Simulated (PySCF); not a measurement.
## Run report: GeSb, single-point calculation

GeSb, multiplicity 2, computed with UHF/3-21g (PySCF 2.14.0).

Some settings of this run were made unusual or wrong on purpose.

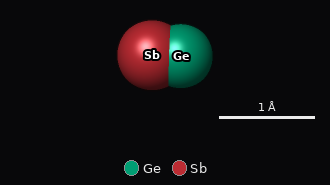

*The input geometry (ball-and-stick view, seen at a tilt). Sticks mark near contacts.*

Bond lengths as drawn: Ge–Sb 0.30 Å.

Input:
```python
from pyscf import gto, scf

mol = gto.M(
    atom='Ge 0 0 0; Sb 0 0 0.3',
    basis='3-21g',
    charge=0,
    spin=1,
    verbose=4,
)
mf = scf.UHF(mol)
mf.kernel()
mf.dip_moment()
print('orbital energies (hartree):', [e[max(0, n-3):n+3].round(4) for e, n in zip(mf.mo_energy, mol.nelec)])
```

Run on 1 CPU thread, shared host.

Command:
```bash
OMP_NUM_THREADS=1 python input.py
```

Log:
```
PySCF version 2.14.0

[INPUT] verbose = 4
[INPUT] num. atoms = 2
[INPUT] num. electrons = 83
[INPUT] charge = 0
[INPUT] spin (= nelec alpha-beta = 2S) = 1
[INPUT] symmetry False subgroup None
[INPUT] Mole.unit = angstrom
[INPUT] Symbol           X                Y                Z      unit          X                Y                Z       unit  Magmom
[INPUT]  1 Ge     0.000000000000   0.000000000000   0.000000000000 AA    0.000000000000   0.000000000000   0.000000000000 Bohr   0.0
[INPUT]  2 Sb     0.000000000000   0.000000000000   0.300000000000 AA    0.000000000000   0.000000000000   0.566917837370 Bohr   0.0

nuclear repulsion = 2878.7240274048
number of shells = 23
number of NR pGTOs = 135
number of NR cGTOs = 53
basis = 3-21g
ecp = {}

******** <class 'pyscf.scf.uhf.UHF'> ********
method = UHF
initial guess = minao
damping factor = 0
level_shift factor = 0
DIIS = <class 'pyscf.scf.diis.CDIIS'>
diis_start_cycle = 1
diis_space = 8
diis_damp = 0
SCF conv_tol = 1e-09
SCF conv_tol_grad = None
SCF max_cycles = 50
direct_scf = True
direct_scf_tol = 1e-13
number electrons alpha = 42  beta = 41
Set gradient conv threshold to 3.16228e-05
init E= -8266.08279438112

WARN: alpha nocc = 42  HOMO 0.0815741078292421 >= LUMO 0.081574107829374

  beta  nocc = 41  HOMO = 0.0459697558062633  LUMO = 0.0815741078292421

WARN: HOMO 0.0815741078292421 >= LUMO 0.0815741078292421

cycle= 1 E= -7921.99572378183  delta_E=  344  |g|= 2.97  |ddm|= 1.15e+04
  alpha nocc = 42  HOMO = -0.274950496376302  LUMO = -0.209035125642045
  beta  nocc = 41  HOMO = -0.252063208234826  LUMO = -0.235631439224973
  HOMO = -0.252063208235  LUMO = -0.235631439225  gap/eV = 0.44713
cycle= 2 E= -7923.63168415621  delta_E= -1.64  |g|= 0.265  |ddm|= 6.97e+03
  alpha nocc = 42  HOMO = -0.167337382829567  LUMO = 0.0330874317732324
  beta  nocc = 41  HOMO = -0.156457308823263  LUMO = -0.00267857279526496
  HOMO = -0.156457308823  LUMO = -0.00267857279526  gap/eV = 4.18453
cycle= 3 E= -7923.65028110577  delta_E= -0.0186  |g|= 0.0337  |ddm|= 1.43e+03
  alpha nocc = 42  HOMO = -0.163332182914264  LUMO = 0.0385201654278902
  beta  nocc = 41  HOMO = -0.154226908384208  LUMO = 0.00166685752578744
  HOMO = -0.154226908384  LUMO = 0.00166685752579  gap/eV = 4.24209
cycle= 4 E= -7923.65222969083  delta_E= -0.00195  |g|= 0.0101  |ddm|=  680
  alpha nocc = 42  HOMO = -0.163083228219415  LUMO = 0.0376117836617755
  beta  nocc = 41  HOMO = -0.154434071424456  LUMO = 0.000413206706960878
  HOMO = -0.154434071424  LUMO = 0.000413206706961  gap/eV = 4.21361
cycle= 5 E= -7923.65257563918  delta_E= -0.000346  |g|= 0.00298  |ddm|=  285
  alpha nocc = 42  HOMO = -0.162960197631984  LUMO = 0.0378291576100001
  beta  nocc = 41  HOMO = -0.154405997178785  LUMO = 0.000587716972939134
  HOMO = -0.154405997179  LUMO = 0.000587716972939  gap/eV = 4.21759
cycle= 6 E= -7923.65261784214  delta_E= -4.22e-05  |g|= 0.00115  |ddm|= 39.2
  alpha nocc = 42  HOMO = -0.162884013553739  LUMO = 0.0379302607517182
  beta  nocc = 41  HOMO = -0.154420748608095  LUMO = 0.000699683198735812
  HOMO = -0.154420748608  LUMO = 0.000699683198736  gap/eV = 4.22104
cycle= 7 E= -7923.65262732286  delta_E= -9.48e-06  |g|= 0.000549  |ddm|= 28.2
  alpha nocc = 42  HOMO = -0.162842582419319  LUMO = 0.0379423679508974
  beta  nocc = 41  HOMO = -0.154453154726799  LUMO = 0.000722087280548678
  HOMO = -0.154453154727  LUMO = 0.000722087280549  gap/eV = 4.22253
cycle= 8 E= -7923.6526304898  delta_E= -3.17e-06  |g|= 0.00025  |ddm|= 22.9
  alpha nocc = 42  HOMO = -0.16281124693594  LUMO = 0.0379132424105126
  beta  nocc = 41  HOMO = -0.154464527125025  LUMO = 0.0006989329031164
  HOMO = -0.154464527125  LUMO = 0.000698932903116  gap/eV = 4.22221
cycle= 9 E= -7923.65263120073  delta_E= -7.11e-07  |g|= 4.66e-05  |ddm|= 15.1
  alpha nocc = 42  HOMO = -0.162810212064626  LUMO = 0.0379079926859873
  beta  nocc = 41  HOMO = -0.154468980084106  LUMO = 0.000693722647197248
  HOMO = -0.154468980084  LUMO = 0.000693722647197  gap/eV = 4.22219
cycle= 10 E= -7923.65263121308  delta_E= -1.24e-08  |g|= 9.37e-06  |ddm|= 2.18
  alpha nocc = 42  HOMO = -0.162809834531609  LUMO = 0.0379092280502231
  beta  nocc = 41  HOMO = -0.154468757431905  LUMO = 0.000694912113143431
  HOMO = -0.154468757432  LUMO = 0.000694912113143  gap/eV = 4.22222
cycle= 11 E= -7923.65263121615  delta_E= -3.07e-09  |g|= 2.11e-06  |ddm|= 0.172
  alpha nocc = 42  HOMO = -0.162809976047896  LUMO = 0.0379092119459443
  beta  nocc = 41  HOMO = -0.154468717791621  LUMO = 0.000694908291711371
  HOMO = -0.154468717792  LUMO = 0.000694908291711  gap/eV = 4.22222
cycle= 12 E= -7923.65263121762  delta_E= -1.47e-09  |g|= 4.03e-07  |ddm|= 0.0213
  alpha nocc = 42  HOMO = -0.162809995709663  LUMO = 0.0379091363582091
  beta  nocc = 41  HOMO = -0.154468727891429  LUMO = 0.000694832254408695
  HOMO = -0.154468727891  LUMO = 0.000694832254409  gap/eV = 4.22222
cycle= 13 E= -7923.6526312215  delta_E= -3.88e-09  |g|= 8.94e-08  |ddm|= 0.00182
  alpha nocc = 42  HOMO = -0.162809992669265  LUMO = 0.0379091285704867
  beta  nocc = 41  HOMO = -0.154468737784153  LUMO = 0.000694823944849432
  HOMO = -0.154468737784  LUMO = 0.000694823944849  gap/eV = 4.22222
cycle= 14 E= -7923.65263121604  delta_E= 5.45e-09  |g|= 4.43e-08  |ddm|= 0.000411
  alpha nocc = 42  HOMO = -0.162809989147243  LUMO = 0.0379091294677156
  beta  nocc = 41  HOMO = -0.154468736993429  LUMO = 0.000694824700753216
  HOMO = -0.154468736993  LUMO = 0.000694824700753  gap/eV = 4.22222
cycle= 15 E= -7923.65263121975  delta_E= -3.71e-09  |g|= 1.7e-08  |ddm|= 0.0014
  alpha nocc = 42  HOMO = -0.162809989260715  LUMO = 0.0379091301724745
  beta  nocc = 41  HOMO = -0.154468736556982  LUMO = 0.000694825378310782
  HOMO = -0.154468736557  LUMO = 0.000694825378311  gap/eV = 4.22222
cycle= 16 E= -7923.65263121999  delta_E= -2.38e-10  |g|= 1.84e-08  |ddm|= 9.36e-05
  alpha nocc = 42  HOMO = -0.162809988059065  LUMO = 0.037909132082854
  beta  nocc = 41  HOMO = -0.154468737771071  LUMO = 0.00069482725479908
  HOMO = -0.154468737771  LUMO = 0.000694827254799  gap/eV = 4.22222
```

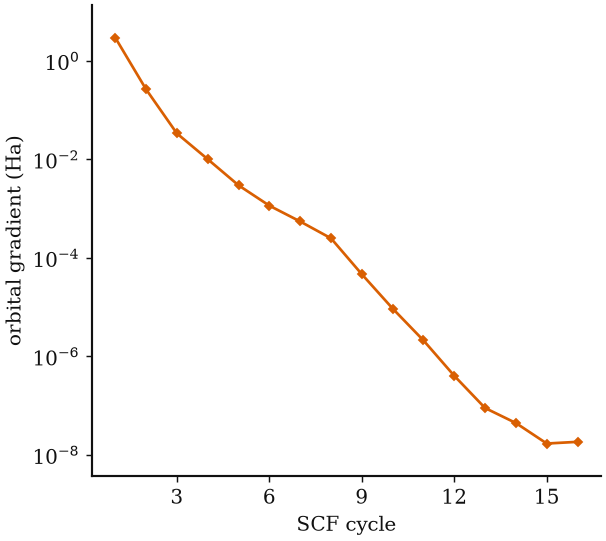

*Convergence of the self-consistent field: orbital gradient against the SCF cycle.*

The residual falls almost steadily, with no more than small rises.

```
Extra cycle  E= -7923.65263122001  delta_E= -2e-11  |g|= 1.51e-08  |ddm|= 0.000541
converged SCF energy = -7923.65263122001  <S^2> = 0.75167284  2S+1 = 2.0016721
Dipole moment(X, Y, Z, Debye): -0.00000, -0.00000,  0.62287
orbital energies (hartree): [array([-0.4693, -0.3216, -0.1628, -0.0198,  0.1054,  0.1142]), array([-1.1228e+00, -4.3410e-01, -1.5450e-01,  7.0000e-04,  3.7900e-02,
        1.0720e-01])]
```

Outcome:

| quantity | value |
| --- | --- |
| outcome | converged |
| SCF energy | −7923.652631 hartree |
| ⟨S²⟩ | 0.752 |
| dipole moment | 0.62 D |
| wall time | 2.4 s |

Some settings of this run were drawn to be unusual or wrong. It converged; results that depend on the unusual settings are not reference values.

Hardware used: one thread of Intel Xeon Platinum 8175M. The machine was shared with other jobs.
